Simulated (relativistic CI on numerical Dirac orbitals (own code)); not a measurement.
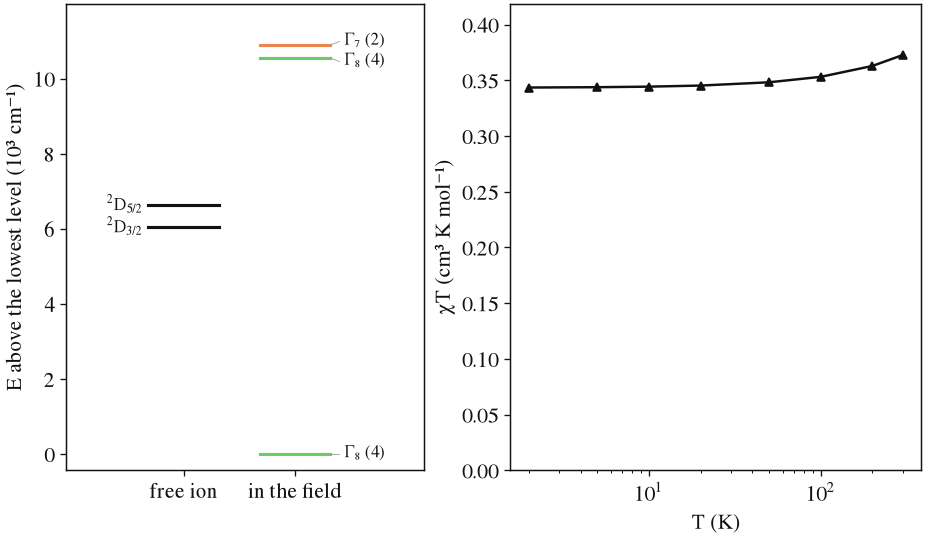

V⁴⁺ (3d) in a field of Td symmetry with 10Dq = −10,650 cm⁻¹. Labels give the double-group representation and, in brackets, the degeneracy; the lowest 3 of 3 levels are drawn. Level of the calculation: Dirac CI, KLI exchange-only orbitals, Breit term, model QED, valence Slater integrals scaled by 0.75 (in-house radial CI code). One open-shell configuration in a parametric field without covalency; powder susceptibility by Van Vleck's formula.

Q: What does the figure show?

A: The free ion's lowest level is ²D₃/₂. The ground level is Γ₈, a quartet, with total spin S = 0.50 (from expectation values). The next level lies at 10,500 cm⁻¹ (Γ₈). The field lowers the ground state by 6,040 cm⁻¹ against the free ion. χT is 0.344 cm³ K mol⁻¹ at 2 K, 0.348 at 50 K and 0.373 at 300 K, an effective moment of 1.73 μB at room temperature.
